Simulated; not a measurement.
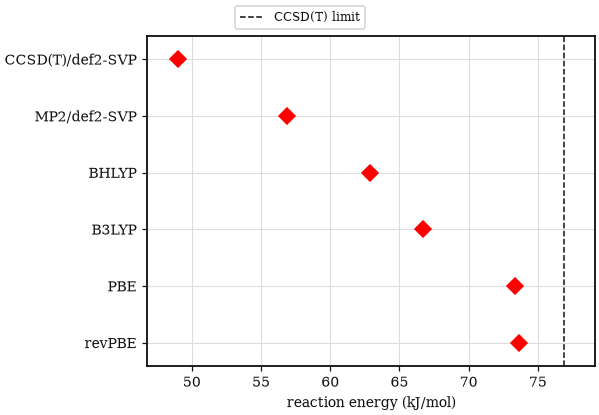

Electronic reaction energy of C₂H₇GaO ([CH3][GaH][CH2]O) → C₂H₇GaO (CO[CH2][GaH2]) (SMILES in brackets) at several levels (functionals in def2-TZVPP unless a basis is named), isolated molecules at PBE0-D4 triple-zeta geometries, minima by their frequencies, no zero-point or thermal terms. The line is frozen-core CCSD(T) at the basis limit (MP2 extrapolated from triple and quadruple zeta, plus CCSD(T) less MP2 in a smaller set). The distance of CCSD(T)/def2-SVP and MP2/def2-SVP to the limit includes basis error. The limit lies 5.8 kJ/mol from CCSD(T)/def2-TZVPP, so the line itself is uncertain by a part of that.

Question: Which level comes closest to the line (CCSD(T) limit), and which misses most?

Answer: Closest revPBE (73.6 kJ/mol), against 76.9 kJ/mol; farthest CCSD(T)/def2-SVP (49.0 kJ/mol).

Question: Give the values.

Answer:
```
           level  kJ/mol  less CCSD(T) limit
CCSD(T)/def2-SVP    49.0               −27.9
    MP2/def2-SVP    56.9               −20.0
           BHLYP    62.9               −14.1
           B3LYP    66.7               −10.2
             PBE    73.3                −3.6
          revPBE    73.6                −3.3
   CCSD(T) limit    76.9                 0.0
```

Known limits of this run: no scalar relativity up to krypton; outer-core shells are correlated without core-valence functions, which makes the correlated values less sure; one conformer of each flexible molecule.
